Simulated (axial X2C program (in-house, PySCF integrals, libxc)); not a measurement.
**Run report: RaSi, relativistic diatomic calculation**

System: RaSi. The reference is closed-shell RaSi; the roots are vertical excitation energies. The distance is the PBE0 minimum at charge 0.
Method: EOM-EE-CCSD, two-component X2C with atomic mean-field Coulomb and Gaunt terms, Ra dyall-acv3z, Si dyall-av3z (cores contracted) (axial X2C program (in-house, PySCF integrals, libxc)).

## Log
```
two-component X2C + atomic mean field  HF
basis functions 257  fitting functions 1349  grid points 5085
iter        total energy     max residual
   1     -25281.389243352     6.64e+00
   2     -25281.951187230     1.15e-01
   3     -25281.957819733     4.21e-02
   4     -25281.958232969     9.80e-03
   5     -25281.958398804     4.20e-03
   6     -25281.958445514     2.12e-03
   7     -25281.958480230     8.39e-04
   8     -25281.958491931     7.97e-04
   9     -25281.958498489     6.32e-04
  10     -25281.958502289     2.66e-04
  11     -25281.958506694     3.84e-04
  12     -25281.958510108     5.25e-04
  13     -25281.958511683     2.71e-04
  14     -25281.958512019     4.22e-05
  15     -25281.958512064     1.90e-05
  16     -25281.958512072     1.56e-05
  17     -25281.958512074     2.90e-06
  18     -25281.958512074     9.39e-07
converged
one-electron -34796.81733064  Coulomb 9794.96111427  exact exchange -461.47245128  xc functional 0.00000000  nuclear repulsion 207.42803813  atomic mean-field constant -26.05788256
correlated 14  virtual 336  natural virtual 88  E(MP2) -0.292815313  MP2 remainder -0.056539620
iter   CCSD correlation   residual
   1     -0.252372714   1.89e-01
   2     -0.262205933   1.13e-01
   3     -0.267142316   7.44e-02
   4     -0.268123661   4.84e-02
   5     -0.269506478   3.30e-02
   6     -0.270238891   1.84e-02
   7     -0.270399780   6.91e-03
   8     -0.270502893   3.49e-03
   9     -0.270478958   2.17e-03
  10     -0.270500913   1.37e-03
  11     -0.270496499   8.62e-04
  12     -0.270502604   5.70e-04
  13     -0.270504459   3.72e-04
  14     -0.270504068   2.51e-04
  15     -0.270503408   1.71e-04
  16     -0.270502491   1.13e-04
  17     -0.270501314   7.19e-05
  18     -0.270500604   4.44e-05
  19     -0.270499937   2.73e-05
  20     -0.270499459   1.78e-05
  21     -0.270499138   1.14e-05
  22     -0.270498952   7.61e-06
  23     -0.270498795   5.41e-06
  24     -0.270498726   3.59e-06
  25     -0.270498687   2.52e-06
  26     -0.270498671   1.85e-06
(T) -0.01771281784963735  T1 0.0321  D1 0.0679  max T2 0.188
EOM-EE-CCSD roots
2*Omega      energy/Eh   energy/eV  one-particle weight
    0       0.01468502      0.3996      0.905
    0       0.03177556      0.8647      0.911
    0       0.03221540      0.8766      0.907
    0       0.06639014      1.8066      0.399
    0       0.07114498      1.9360      0.846
    2      -0.01047204     -0.2850      0.949
    2       0.01927352      0.5245      0.885
    2       0.03621583      0.9855      0.895
    2       0.04208032      1.1451      0.893
    4       0.01990435      0.5416      0.949
    4       0.03486910      0.9488      0.869
    4       0.05487605      1.4933      0.113
    6       0.09467031      2.5761      0.008
```

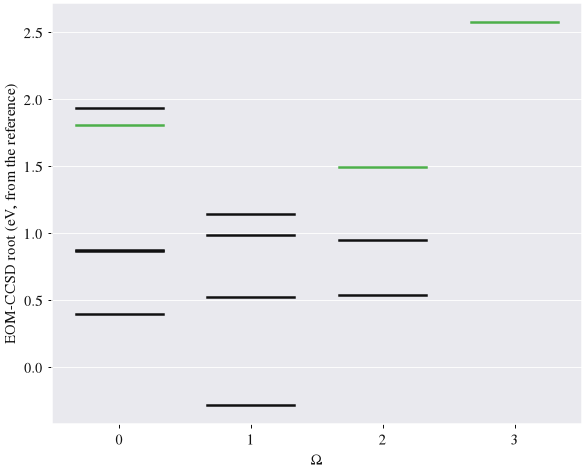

*EOM-CCSD roots by Ω at 3.14 Å; roots whose one-particle weight is under 0.8 have the second colour.*

The lowest has Ω = 1 and lies at −0.285 eV, with one-particle weight 0.95. 3 of the 13 roots are less well described at this level.

## The input
```
{"zs": [88, 14], "q": 0, "bas": ["dyall-acv3z", "dyall-av3z"], "r0": 3.17, "eom": "ee", "thr": -2.0, "nmax": 88}
```

The line is the task of a batch: nuclear charges, charge, bases, a first guess of the distance and further settings. This report covers the levels named above. The log is that of the reference distance 3.143 Å.

Launched within a batch (the task file carries these settings):
```bash
python <driver script> task.json out
```

## Results in brief

```tsv
quantity	value
outcome	converged
HF energy of the reference RaSi	−25281.95851 hartree
MP2 energy of the reference RaSi	−25282.25133 hartree
CCSD energy of the reference RaSi (with the MP2 share of the virtual spinors left out of the coupled-cluster step)	−25282.28555 hartree
CCSD(T) energy of the reference RaSi	−25282.30326 hartree
T1 diagnostic (spinor form; for a closed shell √2 times the usual value)	0.032
hardware	1 thread of Arm Neoverse V2, 24 GiB of memory available, shared host
wall time	65 s
peak memory	0.92 GiB
```
